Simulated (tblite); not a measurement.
# C9H13N: the cost of one run

The runs use tblite 0.8.0 and PySCF 2.14.0, with density-fitted response routines of our own; the level of theory stands in each step. All values are computed, except where a source is named. Atoms count from 0, in the outputs and in this text.

## Step 1: The molecule as given

23 atoms, charge 0, multiplicity 1; geometry from: force field or distance geometry start.

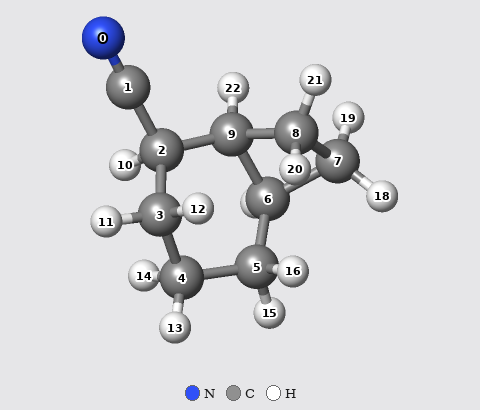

As it starts; nitrogen blue, carbon grey, hydrogen white, atoms numbered.

## Step 2: Relaxing the molecule with GFN2-xTB

What the job is given:

```
{"job": {"kind": "relax", "xc": "GFN2-xTB", "basis": "xTB"}, "charge": 0, "multiplicity": 1}
N     -1.776600     3.389500     0.530000
C     -1.434000     2.355700     0.155200
C     -0.976500     1.023500    -0.283700
C     -1.668400    -0.095000     0.436100
C     -1.313900    -1.371400    -0.316300
C      0.168100    -1.593100    -0.242100
C      0.992000    -0.453100    -0.785900
C      2.215600    -0.143500     0.086300
C      1.236200     0.621300     0.955400
C      0.485700     0.915800    -0.319800
H     -1.345500     0.933200    -1.357400
H     -2.756300     0.080500     0.459700
H     -1.316100    -0.170000     1.494900
H     -1.889600    -2.216900     0.074100
H     -1.610700    -1.155000    -1.381000
H      0.384400    -2.508100    -0.833300
H      0.424800    -1.849200     0.804700
H      1.173000    -0.490000    -1.862200
H      2.683500    -1.008500     0.567000
H      2.887300     0.561200    -0.441000
H      0.709600    -0.004000     1.693400
H      1.720100     1.478100     1.445700
H      1.002600     1.725900    -0.869800
```

Run with:

```
$ OMP_NUM_THREADS=1 python probes_run.py task.json out
```

This one command runs all jobs of the session in turn.

Q: Estimate the wall time and peak memory of this first job on 1 thread of Intel Xeon Platinum 8259CL at 2.50GHz, shared host.

About 1.1 s, with a peak of 0.18 GiB.
